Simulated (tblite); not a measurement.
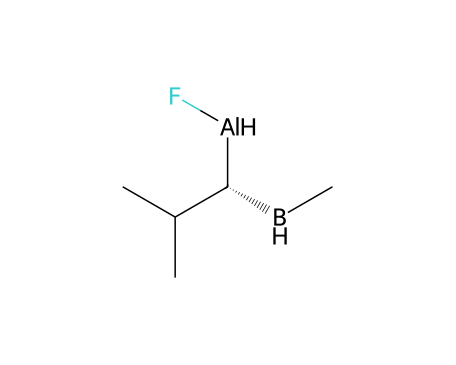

(Drawn from a calculation with tblite.)

2D structure.

Q: Give its SMILES.

A: CB[C@@H]([AlH][F])C(C)C

Q: What is the molecular formula?

A: C5H13AlBF.

Q: An optimisation with GFN2-xTB gave a structure of which point group?

A: C1.

The GFN2-xTB harmonic vibrations run behind this (21 atoms in its input) took 1.5 s of wall time on one thread of Arm Neoverse N1, with a peak memory of 0.18 GiB. The host was shared with other jobs.
